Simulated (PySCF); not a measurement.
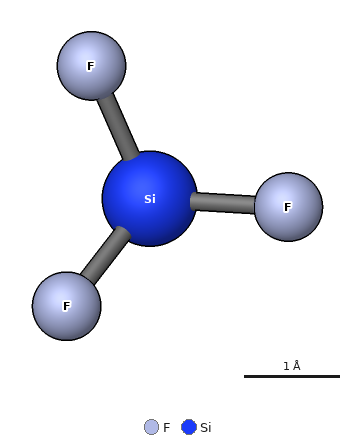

The structure (ball-and-stick view, seen on its broad side).

# SiF3: single-point calculation

SiF3, multiplicity 2, computed with RPA (PBE)/aug-cc-pVDZ, UKS (PySCF 2.14.0).

The geometry comes from this level: PBE0-D4/def2-TZVP.

## Input (input.py)
```python
# F[Si](F)F
from pyscf import gto, dft
from pyscf.gw.urpa import URPA

molecule = gto.Mole()
molecule.atom = [
    ('F', (0.784850, -0.507040, 1.151700)),
    ('Si', (-0.282750, 0.213060, 0.234280)),
    ('F', (-0.994260, -0.892250, -0.644340)),
    ('F', (0.492160, 1.186230, -0.741640)),
]
molecule.max_memory = 1860
molecule.verbose = 3
molecule.basis = 'aug-cc-pvdz'
molecule.spin = 1
molecule.build()

mf = dft.UKS(molecule, xc='pbe')
mf.grids.level = 5
mf.conv_tol = 1e-10
mf.kernel()
if not mf.converged:
    mf = mf.newton().run(mf.mo_coeff, mf.mo_occ)

rpa = URPA(mf, frozen=8)
rpa.kernel()
e_exx = mf.to_hf().energy_tot(mf.make_rdm1())
energy = e_exx + rpa.e_corr
print('Final energy', energy)
```

Launch command:
```bash
OMP_NUM_THREADS=1 python input.py
```

## What the program printed
```
WARN: HOMO -0.197561177710663 >= LUMO -0.197561177710663

converged SCF energy = -588.745456880844  <S^2> = 0.75113409  2S+1 = 2.0011338
E(URPA) = -588.396711961727  E_corr = -1.01221278494383  E_hf = -587.384499176783
Final energy -588.3927484236602
```

## Results in brief

```csv
quantity,value
outcome,converged
total energy,−588.392748 hartree
SCF energy,−588.745457 hartree
correlation energy,−1.012213 hartree
basis functions,96
⟨S²⟩,0.751
hardware,"1 thread of Arm Neoverse V1, 24 GiB of memory available, shared host"
wall time,25 s
peak memory,0.49 GiB
```
